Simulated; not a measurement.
# Molecular dynamics of Ge20H11 (part 1 of 5)

- system: Ge20H11 (slab, 31 atoms in the cell)
- method: DFT PBE, scalar-relativistic, plane waves, PAW, PAW set soft_1, no spin polarisation

The input holds or restrains some coordinates. It belongs to a series of runs on one base structure; here: dynamics from the start.

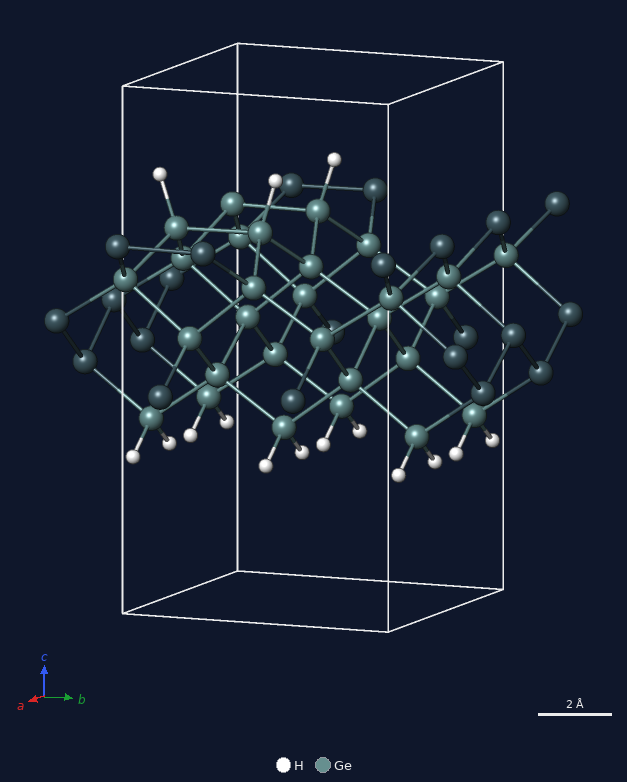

**Figure 1.** The input geometry (ball-and-stick view of the cell of the calculation, with the vacuum cut short, seen slightly off an axis; neighbours outside the cell are drawn fainter). An atom can appear more than once, as a periodic image.

Key numbers:

- outcome: finished
- mean temperature over the second half: 160 K
- trajectory: 300 steps, 150 fs
- ensemble: nvt_langevin
- temperature in the input: 300.0 K
- time step: 0.5 fs
- electrons treated: 291
- potential energy (free energy of the electrons) (last step): −86061.1219 eV
- Fermi energy (last step): 0.114 eV
- largest force (length of the vector) (last step), held atoms and coordinates included: 1.157 eV/Å
- hardware: 4 threads of AMD EPYC (Zen 3), 32 GiB of memory available, shared host
- wall time: 17 min (CPU time 63 min)
- peak memory: 1.2 GiB

The input asks for low accuracy. The k-point mesh is coarse for a cell of this size, so the results may not be converged. So short a trajectory is not equilibrated. The temperature stays far from the 300 K of the thermostat over the second half: the run isn't equilibrated.

Input:
```yaml
accuracy: low
crystal:
  lattice:
    - [8.004449, 0.0, 0.0]
    - [0.0, 8.004449, 0.0]
    - [0.0, 0.0, 19.897555]
  atoms:
    - { symbol: H, position: [0.4080121, 0.0, 0.0502574] }
    - { symbol: H, position: [0.0919879, 0.0, 0.0502574] }
    - { symbol: H, position: [0.9080121, 0.0, 0.0502574] }
    - { symbol: H, position: [0.5919879, 0.0, 0.0502574] }
    - { symbol: H, position: [0.4080121, 0.5, 0.0502574] }
    - { symbol: H, position: [0.0919879, 0.5, 0.0502574] }
    - { symbol: H, position: [0.9080121, 0.5, 0.0502574] }
    - { symbol: H, position: [0.5919879, 0.5, 0.0502574] }
    - { symbol: Ge, position: [0.25, 0.0, 0.0952052] }
    - { symbol: Ge, position: [0.75, 0.0, 0.0952052] }
    - { symbol: Ge, position: [0.25, 0.5, 0.0952052] }
    - { symbol: Ge, position: [0.75, 0.5, 0.0952052] }
    - { symbol: Ge, position: [0.25, 0.25029032, 0.16152448] }
    - { symbol: Ge, position: [0.75, 0.24891806, 0.1628162] }
    - { symbol: Ge, position: [0.25, 0.75011789, 0.16878217] }
    - { symbol: Ge, position: [0.75, 0.75061806, 0.1684386] }
    - { symbol: Ge, position: [0.00231545, 0.25420448, 0.22918386] }
    - { symbol: Ge, position: [0.49768455, 0.25420448, 0.22918386] }
    - { symbol: Ge, position: [-0.00083796, 0.75154935, 0.24075293] }
    - { symbol: Ge, position: [0.50083796, 0.75154935, 0.24075293] }
    - { symbol: Ge, position: [0.00072347, 0.01154885, 0.3058047] }
    - { symbol: Ge, position: [0.49927653, 0.01154885, 0.3058047] }
    - { symbol: Ge, position: [-0.00056223, 0.49365615, 0.30636507] }
    - { symbol: Ge, position: [0.50056223, 0.49365615, 0.30636507] }
    - { symbol: Ge, position: [0.25, 0.08966406, 0.36911148] }
    - { symbol: Ge, position: [0.75, 0.09483708, 0.36554278] }
    - { symbol: Ge, position: [0.25, 0.41123083, 0.36735419] }
    - { symbol: Ge, position: [0.75, 0.41069984, 0.36679057] }
    - { symbol: H, position: [0.75, 0.03273517, 0.4394857] }
    - { symbol: H, position: [0.25, 0.47292186, 0.44147079] }
    - { symbol: H, position: [0.75, 0.46807525, 0.44138874] }
basis:
  ecutwfc: 420.0
kpoints:
  mp_grid: { grid: [1, 1, 1] }
hamiltonian:
  xc: pbe
  pseudopotentials: { kind: paw, paw: { folder: soft_1 } }
scf:
  occupations: { method: fermi_dirac, width: 0.02 }
  lower_state_search: "off"
md:
  timestep: 0.5
  n_steps: 300
  ensemble: nvt_langevin
  temperature: 300.0
  initial_velocities: maxwell_boltzmann
  seed: 700915
  friction: 0.005
  constraints: [{ sites: [0, 1, 2, 3, 4, 5, 6, 7, 8, 9, 10, 11] }]
```

Launched with:
```bash
dft run input.yaml --threads 4 --pin off --max-ram 10240MiB --backend cpu --events-out ev --progress --plain --runs-dir out
```

What the program printed:
```
Warning: md: disabling space-group detection — thermal motion breaks the input geometry's symmetry, so no spatial operation reduces the k-mesh or symmetrises the density; time reversal is kept, so that k and −k are solved as one point where they differ and the mesh holds both, and exact exchange and, on two spinor components, a DFT+U term hold to it where the run has them: on two components no moment then forms, and a state that bears one, which a typed moment (crystal.atoms[].spin; refused beside efield: under a hybrid functional) reaches, can lie lower, under hf by electronvolts; crystal.symmetry.detect: false (a key that needs symmetry detection or time reversal refuses this as the deck is read) with time_reversal: false beside it drops time reversal too
Engine: dft, x86_64-unknown-linux-gnu
Pseudopotentials: kind: paw
Pseudopotential: H, paw, valence charge 1, recommended cutoff 420 eV (normal), [file]
Pseudopotential: Ge, paw, valence charge 14, recommended cutoff 420 eV (normal), [file]
Functional definition: PBE
  parameter kappa = 0.804
  parameter beta = 0.06672455060314922
  exchange = pbe_x(kappa = kappa, mu = beta*pi^2/3)
  correlation = pbe_c(beta = beta)
Crystal: 31 atoms, lattice volume = 1274.860 Å³
Basis set: ecut = 420 eV, 24931 PW (Γ), exchange–correlation on 108×108×270 points (8 copies of the dense FFT grid, shifted against one another)
Bands: 177, of which v1, the nominal top of the filled ones, is band 146 counted from 1 (145 counted from 0)
Symmetry: 1 space group operations
k-points: 1
Non-local potential: H, projectors of the file, l = 0: 2, l = 1: 1
Non-local potential: Ge, projectors of the file, l = 0: 2, l = 1: 2, l = 2: 3, l = 3: 1
PAW form: soft (Blöchl's): semilocal exchange-correlation on the pseudo side does not see the compensation charge
PAW one-centre angular grid: H, 110 points (default); XC on 64 Gauss nodes
PAW one-centre angular grid: Ge, 590 points (default); XC on 64 Gauss nodes
Initial density: superposition of atomic densities (neutral atoms: chi_scale 0, normalization atom)
Initial wavefunctions: pseudopotential atomic-orbital guess
Functional: x = pbe(κ = 0.804, μ = 0.2195149727645171), c = pbe(β = 0.06672455060314922)
SCF iter   1: F=—  HF=-86064.906154 eV  |F-HF|=—  |Δ(HF+E_count)|=         —  Δρ=3.53e-2  dr2=1.47e1  ethr=3.10e-3  ⟨swp⟩=6.0  Hψ=655  notcnv=0  defer=6
preconditioner: auto → LDOS  [insulator: Δε(μ)=0.695 eV  Ē_g=21.646 eV  σ=0.020 eV  W_gap=0.50  n_scr=200 (ndim 8)  ℏωp=17.7 eV  f_vac=0.539  D(μ)=25.00/eV (n_scr^D=158)  ε∞_Penn≈1.7  β→1.0]
SCF iter   2: F=—  HF=-86061.842472 eV  |F-HF|=—  |Δ(HF+E_count)|=    3.06e0  Δρ=1.06e-2  dr2=2.47e0  ethr=3.10e-3  ⟨swp⟩=3.0  Hψ=260  notcnv=0  defer=24
SCF iter   3: F=—  HF=-86061.611515 eV  |F-HF|=—  |Δ(HF+E_count)|=   2.31e-1  Δρ=5.38e-3  dr2=9.63e-1  ethr=8.49e-4  ⟨swp⟩=3.0  Hψ=256  notcnv=0  defer=25
SCF iter   4: F=—  HF=-86061.541322 eV  |F-HF|=—  |Δ(HF+E_count)|=   7.02e-2  Δρ=3.29e-3  dr2=6.02e-1  ethr=3.31e-4  ⟨swp⟩=3.0  Hψ=243  notcnv=0  defer=24
SCF iter   5: F=—  HF=-86061.526660 eV  |F-HF|=—  |Δ(HF+E_count)|=   1.47e-2  Δρ=2.75e-3  dr2=4.14e-1  ethr=2.07e-4  ⟨swp⟩=3.0  Hψ=190  notcnv=0  defer=24
SCF iter   6: F=—  HF=-86061.501026 eV  |F-HF|=—  |Δ(HF+E_count)|=   2.56e-2  Δρ=2.21e-3  dr2=3.01e-1  ethr=1.42e-4  ⟨swp⟩=3.0  Hψ=190  notcnv=0  defer=24
SCF iter   7: F=—  HF=-86061.480758 eV  |F-HF|=—  |Δ(HF+E_count)|=   2.03e-2  Δρ=1.85e-3  dr2=2.08e-1  ethr=1.03e-4  ⟨swp⟩=3.0  Hψ=170  notcnv=0  defer=24
SCF iter   8: F=—  HF=-86061.466242 eV  |F-HF|=—  |Δ(HF+E_count)|=   1.45e-2  Δρ=1.53e-3  dr2=1.26e-1  ethr=7.16e-5  ⟨swp⟩=2.0  Hψ=212  notcnv=0  defer=24
SCF iter   9: F=—  HF=-86061.459956 eV  |F-HF|=—  |Δ(HF+E_count)|=   6.29e-3  Δρ=1.21e-3  dr2=7.83e-2  ethr=4.35e-5  ⟨swp⟩=3.0  Hψ=182  notcnv=0  defer=24
SCF iter  10: F=—  HF=-86061.453783 eV  |F-HF|=—  |Δ(HF+E_count)|=   6.17e-3  Δρ=8.90e-4  dr2=4.40e-2  ethr=2.69e-5  ⟨swp⟩=3.0  Hψ=186  notcnv=0  defer=24
SCF iter  11: F=—  HF=-86061.447144 eV  |F-HF|=—  |Δ(HF+E_count)|=   6.64e-3  Δρ=5.48e-4  dr2=1.54e-2  ethr=1.51e-5  ⟨swp⟩=3.0  Hψ=194  notcnv=0  defer=24
SCF iter  12: F=—  HF=-86061.444939 eV  |F-HF|=—  |Δ(HF+E_count)|=   2.20e-3  Δρ=3.20e-4  dr2=5.37e-3  ethr=5.28e-6  ⟨swp⟩=2.0  Hψ=193  notcnv=0  defer=24
SCF iter  13: F=—  HF=-86061.444666 eV  |F-HF|=—  |Δ(HF+E_count)|=   2.73e-4  Δρ=2.10e-4  dr2=1.72e-3  ethr=1.84e-6  ⟨swp⟩=2.0  Hψ=181  notcnv=0  defer=24
SCF iter  14: F=—  HF=-86061.444649 eV  |F-HF|=—  |Δ(HF+E_count)|=   1.65e-5  Δρ=1.46e-4  dr2=9.16e-4  ethr=5.90e-7  ⟨swp⟩=2.0  Hψ=194  notcnv=0  defer=24
SCF iter  15: F=—  HF=-86061.444646 eV  |F-HF|=—  |Δ(HF+E_count)|=   3.74e-6  Δρ=1.16e-4  dr2=4.94e-4  ethr=3.15e-7  ⟨swp⟩=2.0  Hψ=264  notcnv=0  defer=24
SCF iter  16: F=—  HF=-86061.444610 eV  |F-HF|=—  |Δ(HF+E_count)|=   3.53e-5  Δρ=8.56e-5  dr2=2.78e-4  ethr=1.70e-7  ⟨swp⟩=2.0  Hψ=253  notcnv=0  defer=24
SCF iter  17: F=—  HF=-86061.444599 eV  |F-HF|=—  |Δ(HF+E_count)|=   1.13e-5  Δρ=5.48e-5  dr2=1.32e-4  ethr=9.55e-8  ⟨swp⟩=2.0  Hψ=190  notcnv=0  defer=24
SCF iter  18: F=—  HF=-86061.444568 eV  |F-HF|=—  |Δ(HF+E_count)|=   3.16e-5  Δρ=3.20e-5  dr2=5.74e-5  ethr=4.53e-8  ⟨swp⟩=2.0  Hψ=193  notcnv=0  defer=24
SCF iter  19: F=—  HF=-86061.444451 eV  |F-HF|=—  |Δ(HF+E_count)|=   1.16e-4  Δρ=2.28e-5  dr2=3.75e-5  ethr=1.97e-8  ⟨swp⟩=2.0  Hψ=224  notcnv=0  defer=24
SCF iter  20: F=—  HF=-86061.444439 eV  |F-HF|=—  |Δ(HF+E_count)|=   1.26e-5  Δρ=1.65e-5  dr2=1.81e-5  ethr=1.29e-8  ⟨swp⟩=2.0  Hψ=186  notcnv=0  defer=24
SCF iter  21: F=—  HF=-86061.444753 eV  |F-HF|=—  |Δ(HF+E_count)|=   3.15e-4  Δρ=1.38e-5  dr2=1.20e-5  ethr=6.22e-9  ⟨swp⟩=1.0  Hψ=177  notcnv=0  defer=24
SCF iter  22: F=—  HF=-86061.444753 eV  |F-HF|=—  |Δ(HF+E_count)|=   3.86e-7  Δρ=1.05e-5  dr2=6.49e-6  ethr=4.14e-9  ⟨swp⟩=2.0  Hψ=173  notcnv=0  defer=24
SCF iter  23: F=—  HF=-86061.444753 eV  |F-HF|=—  |Δ(HF+E_count)|=   1.22e-7  Δρ=6.78e-6  dr2=3.10e-6  ethr=2.23e-9  ⟨swp⟩=2.0  Hψ=174  notcnv=0  defer=24
SCF iter  24: F=—  HF=-86061.444753 eV  |F-HF|=—  |Δ(HF+E_count)|=   2.66e-7  Δρ=4.58e-6  dr2=1.13e-6  ethr=1.07e-9  ⟨swp⟩=2.0  Hψ=264  notcnv=0  defer=24
SCF iter  25: F=—  HF=-86061.444753 eV  |F-HF|=—  |Δ(HF+E_count)|=   1.65e-7  Δρ=3.32e-6  dr2=5.20e-7  ethr=3.88e-10  ⟨swp⟩=2.0  Hψ=255  notcnv=0  defer=24
SCF iter  26: F=—  HF=-86061.444753 eV  |F-HF|=—  |Δ(HF+E_count)|=   3.45e-8  Δρ=2.74e-6  dr2=2.57e-7  ethr=1.79e-10  ⟨swp⟩=2.0  Hψ=177  notcnv=0  defer=24
SCF iter  27: F=—  HF=-86061.444753 eV  |F-HF|=—  |Δ(HF+E_count)|=   6.61e-8  Δρ=2.13e-6  dr2=1.30e-7  ethr=8.84e-11  ⟨swp⟩=2.0  Hψ=181  notcnv=0  defer=24
SCF iter  28: F=—  HF=-86061.444753 eV  |F-HF|=—  |Δ(HF+E_count)|=   4.16e-8  Δρ=1.58e-6  dr2=7.45e-8  ethr=4.46e-11  ⟨swp⟩=2.0  Hψ=225  notcnv=0  defer=24
SCF iter  29: F=—  HF=-86061.444753 eV  |F-HF|=—  |Δ(HF+E_count)|=   1.12e-8  Δρ=1.08e-6  dr2=3.31e-8  ethr=2.56e-11  ⟨swp⟩=2.0  Hψ=225  notcnv=0  defer=24
SCF iter  30: F=-86061.444753 eV  HF=-86061.444753 eV  |F-HF|=6.05e-9  |Δ(HF+E_count)|=   1.30e-8  Δρ=6.69e-7  dr2=1.13e-8  ethr=1.07e-11  ⟨swp⟩=4.0  Hψ=493  notcnv=0
SCF 1 converged in 30 iterations: F = -86061.444753 eV  dr2 = 1.13e-8
  greatest PAW one-centre occupation: 0.998 electrons in one spin orbital (limit 2), on the Ge atom at site 24 (counted from 0), in its partial waves of l = 2
md step     0: t =     0.00 fs  T =   300.0 K  F+E_penalty+E_count = -86061.44475274 eV  E_kin = 0.736782 eV  (30 SCF iters)
Initial density: handed on by an earlier stage of this run
Initial wavefunctions: those handed on with the density
[...]
preconditioner: auto → LDOS  [insulator: Δε(μ)=1.167 eV  Ē_g=21.515 eV  σ=0.020 eV  W_gap=0.50  n_scr=200 (ndim 8)  ℏωp=17.7 eV  f_vac=0.574  D(μ)=25.00/eV (n_scr^D=158)  ε∞_Penn≈1.7  β→1.0]
md step     1: t =     0.50 fs  T =   292.8 K  F+E_penalty+E_count = -86061.44279346 eV  E_kin = 0.719100 eV  (15 SCF iters)
[... from here on the SCF iterations and repeated set-up lines of each step are left out, up to the last step ...]
md step     2: t =     1.00 fs  T =   293.7 K  F+E_penalty+E_count = -86061.43725382 eV  E_kin = 0.721285 eV  (15 SCF iters)
md step     3: t =     1.50 fs  T =   290.6 K  F+E_penalty+E_count = -86061.42893499 eV  E_kin = 0.713601 eV  (15 SCF iters)
md step     4: t =     2.00 fs  T =   282.8 K  F+E_penalty+E_count = -86061.41909609 eV  E_kin = 0.694536 eV  (14 SCF iters)
md step     5: t =     2.50 fs  T =   278.2 K  F+E_penalty+E_count = -86061.40891865 eV  E_kin = 0.683343 eV  (5 SCF iters)
md step     6: t =     3.00 fs  T =   266.4 K  F+E_penalty+E_count = -86061.39928769 eV  E_kin = 0.654348 eV  (5 SCF iters)
md step     7: t =     3.50 fs  T =   259.9 K  F+E_penalty+E_count = -86061.39011476 eV  E_kin = 0.638401 eV  (4 SCF iters)
md step     8: t =     4.00 fs  T =   257.6 K  F+E_penalty+E_count = -86061.38200408 eV  E_kin = 0.632655 eV  (4 SCF iters)
md step     9: t =     4.50 fs  T =   258.2 K  F+E_penalty+E_count = -86061.37511113 eV  E_kin = 0.634134 eV  (4 SCF iters)
md step    10: t =     5.00 fs  T =   243.9 K  F+E_penalty+E_count = -86061.36909455 eV  E_kin = 0.598908 eV  (14 SCF iters)
md step    11: t =     5.50 fs  T =   250.7 K  F+E_penalty+E_count = -86061.36460176 eV  E_kin = 0.615645 eV  (9 SCF iters)
md step    12: t =     6.00 fs  T =   258.8 K  F+E_penalty+E_count = -86061.36109403 eV  E_kin = 0.635539 eV  (4 SCF iters)
md step    13: t =     6.50 fs  T =   254.1 K  F+E_penalty+E_count = -86061.35722199 eV  E_kin = 0.623939 eV  (5 SCF iters)
md step    14: t =     7.00 fs  T =   244.2 K  F+E_penalty+E_count = -86061.35225884 eV  E_kin = 0.599640 eV  (5 SCF iters)
md step    15: t =     7.50 fs  T =   247.0 K  F+E_penalty+E_count = -86061.34583246 eV  E_kin = 0.606499 eV  (6 SCF iters)
md step    16: t =     8.00 fs  T =   242.6 K  F+E_penalty+E_count = -86061.33778825 eV  E_kin = 0.595725 eV  (4 SCF iters)
md step    17: t =     8.50 fs  T =   235.6 K  F+E_penalty+E_count = -86061.32807794 eV  E_kin = 0.578549 eV  (5 SCF iters)
md step    18: t =     9.00 fs  T =   227.3 K  F+E_penalty+E_count = -86061.31671720 eV  E_kin = 0.558186 eV  (6 SCF iters)
md step    19: t =     9.50 fs  T =   220.0 K  F+E_penalty+E_count = -86061.30394852 eV  E_kin = 0.540318 eV  (4 SCF iters)
md step    20: t =    10.00 fs  T =   220.2 K  F+E_penalty+E_count = -86061.29013884 eV  E_kin = 0.540866 eV  (13 SCF iters)
md step    21: t =    10.50 fs  T =   219.2 K  F+E_penalty+E_count = -86061.27561298 eV  E_kin = 0.538397 eV  (8 SCF iters)
md step    22: t =    11.00 fs  T =   218.0 K  F+E_penalty+E_count = -86061.26030516 eV  E_kin = 0.535337 eV  (6 SCF iters)
md step    23: t =    11.50 fs  T =   204.6 K  F+E_penalty+E_count = -86061.24461962 eV  E_kin = 0.502553 eV  (4 SCF iters)
md step    24: t =    12.00 fs  T =   189.6 K  F+E_penalty+E_count = -86061.22950030 eV  E_kin = 0.465728 eV  (4 SCF iters)
md step    25: t =    12.50 fs  T =   184.8 K  F+E_penalty+E_count = -86061.21523709 eV  E_kin = 0.453909 eV  (4 SCF iters)
md step    26: t =    13.00 fs  T =   176.5 K  F+E_penalty+E_count = -86061.20176884 eV  E_kin = 0.433584 eV  (6 SCF iters)
md step    27: t =    13.50 fs  T =   170.9 K  F+E_penalty+E_count = -86061.18926795 eV  E_kin = 0.419598 eV  (4 SCF iters)
md step    28: t =    14.00 fs  T =   160.7 K  F+E_penalty+E_count = -86061.17776697 eV  E_kin = 0.394580 eV  (5 SCF iters)
md step    29: t =    14.50 fs  T =   156.9 K  F+E_penalty+E_count = -86061.16720039 eV  E_kin = 0.385245 eV  (4 SCF iters)
md step    30: t =    15.00 fs  T =   145.7 K  F+E_penalty+E_count = -86061.15793734 eV  E_kin = 0.357708 eV  (13 SCF iters)
md step    31: t =    15.50 fs  T =   145.3 K  F+E_penalty+E_count = -86061.14974763 eV  E_kin = 0.356849 eV  (6 SCF iters)
md step    32: t =    16.00 fs  T =   152.6 K  F+E_penalty+E_count = -86061.14147380 eV  E_kin = 0.374761 eV  (4 SCF iters)
md step    33: t =    16.50 fs  T =   149.2 K  F+E_penalty+E_count = -86061.13294052 eV  E_kin = 0.366311 eV  (4 SCF iters)
md step    34: t =    17.00 fs  T =   143.7 K  F+E_penalty+E_count = -86061.12452536 eV  E_kin = 0.352819 eV  (4 SCF iters)
md step    35: t =    17.50 fs  T =   147.9 K  F+E_penalty+E_count = -86061.11592382 eV  E_kin = 0.363129 eV  (6 SCF iters)
md step    36: t =    18.00 fs  T =   139.4 K  F+E_penalty+E_count = -86061.10712845 eV  E_kin = 0.342245 eV  (4 SCF iters)
md step    37: t =    18.50 fs  T =   131.2 K  F+E_penalty+E_count = -86061.09859673 eV  E_kin = 0.322199 eV  (6 SCF iters)
md step    38: t =    19.00 fs  T =   130.3 K  F+E_penalty+E_count = -86061.09043013 eV  E_kin = 0.319903 eV  (5 SCF iters)
md step    39: t =    19.50 fs  T =   127.8 K  F+E_penalty+E_count = -86061.08240634 eV  E_kin = 0.313748 eV  (5 SCF iters)
md step    40: t =    20.00 fs  T =   125.3 K  F+E_penalty+E_count = -86061.07421687 eV  E_kin = 0.307723 eV  (15 SCF iters)
md step    41: t =    20.50 fs  T =   130.6 K  F+E_penalty+E_count = -86061.06636689 eV  E_kin = 0.320684 eV  (6 SCF iters)
md step    42: t =    21.00 fs  T =   126.6 K  F+E_penalty+E_count = -86061.05920115 eV  E_kin = 0.310893 eV  (4 SCF iters)
md step    43: t =    21.50 fs  T =   113.7 K  F+E_penalty+E_count = -86061.05271197 eV  E_kin = 0.279265 eV  (6 SCF iters)
md step    44: t =    22.00 fs  T =   110.0 K  F+E_penalty+E_count = -86061.04720650 eV  E_kin = 0.270220 eV  (4 SCF iters)
md step    45: t =    22.50 fs  T =   110.6 K  F+E_penalty+E_count = -86061.04270865 eV  E_kin = 0.271572 eV  (4 SCF iters)
md step    46: t =    23.00 fs  T =   109.1 K  F+E_penalty+E_count = -86061.03957547 eV  E_kin = 0.267937 eV  (5 SCF iters)
md step    47: t =    23.50 fs  T =   110.2 K  F+E_penalty+E_count = -86061.03795535 eV  E_kin = 0.270761 eV  (5 SCF iters)
md step    48: t =    24.00 fs  T =   111.9 K  F+E_penalty+E_count = -86061.03750787 eV  E_kin = 0.274801 eV  (4 SCF iters)
md step    49: t =    24.50 fs  T =   119.8 K  F+E_penalty+E_count = -86061.03801244 eV  E_kin = 0.294327 eV  (6 SCF iters)
md step    50: t =    25.00 fs  T =   123.1 K  F+E_penalty+E_count = -86061.03868677 eV  E_kin = 0.302428 eV  (11 SCF iters)
md step    51: t =    25.50 fs  T =   121.6 K  F+E_penalty+E_count = -86061.03879310 eV  E_kin = 0.298524 eV  (7 SCF iters)
md step    52: t =    26.00 fs  T =   124.1 K  F+E_penalty+E_count = -86061.03828615 eV  E_kin = 0.304723 eV  (6 SCF iters)
md step    53: t =    26.50 fs  T =   120.4 K  F+E_penalty+E_count = -86061.03735250 eV  E_kin = 0.295797 eV  (6 SCF iters)
md step    54: t =    27.00 fs  T =   123.4 K  F+E_penalty+E_count = -86061.03598025 eV  E_kin = 0.303013 eV  (9 SCF iters)
md step    55: t =    27.50 fs  T =   117.9 K  F+E_penalty+E_count = -86061.03409856 eV  E_kin = 0.289520 eV  (6 SCF iters)
md step    56: t =    28.00 fs  T =   124.0 K  F+E_penalty+E_count = -86061.03179564 eV  E_kin = 0.304447 eV  (4 SCF iters)
md step    57: t =    28.50 fs  T =   118.9 K  F+E_penalty+E_count = -86061.02929144 eV  E_kin = 0.292006 eV  (7 SCF iters)
md step    58: t =    29.00 fs  T =   117.3 K  F+E_penalty+E_count = -86061.02685213 eV  E_kin = 0.288178 eV  (8 SCF iters)
md step    59: t =    29.50 fs  T =   113.8 K  F+E_penalty+E_count = -86061.02486288 eV  E_kin = 0.279383 eV  (4 SCF iters)
md step    60: t =    30.00 fs  T =   110.5 K  F+E_penalty+E_count = -86061.02367614 eV  E_kin = 0.271371 eV  (12 SCF iters)
md step    61: t =    30.50 fs  T =   112.5 K  F+E_penalty+E_count = -86061.02338664 eV  E_kin = 0.276396 eV  (7 SCF iters)
md step    62: t =    31.00 fs  T =   116.3 K  F+E_penalty+E_count = -86061.02426673 eV  E_kin = 0.285683 eV  (4 SCF iters)
md step    63: t =    31.50 fs  T =   121.2 K  F+E_penalty+E_count = -86061.02636972 eV  E_kin = 0.297707 eV  (6 SCF iters)
md step    64: t =    32.00 fs  T =   115.1 K  F+E_penalty+E_count = -86061.02907366 eV  E_kin = 0.282746 eV  (6 SCF iters)
md step    65: t =    32.50 fs  T =   109.9 K  F+E_penalty+E_count = -86061.03118712 eV  E_kin = 0.269922 eV  (6 SCF iters)
md step    66: t =    33.00 fs  T =   112.7 K  F+E_penalty+E_count = -86061.03255388 eV  E_kin = 0.276766 eV  (4 SCF iters)
md step    67: t =    33.50 fs  T =   110.3 K  F+E_penalty+E_count = -86061.03310766 eV  E_kin = 0.270901 eV  (6 SCF iters)
```
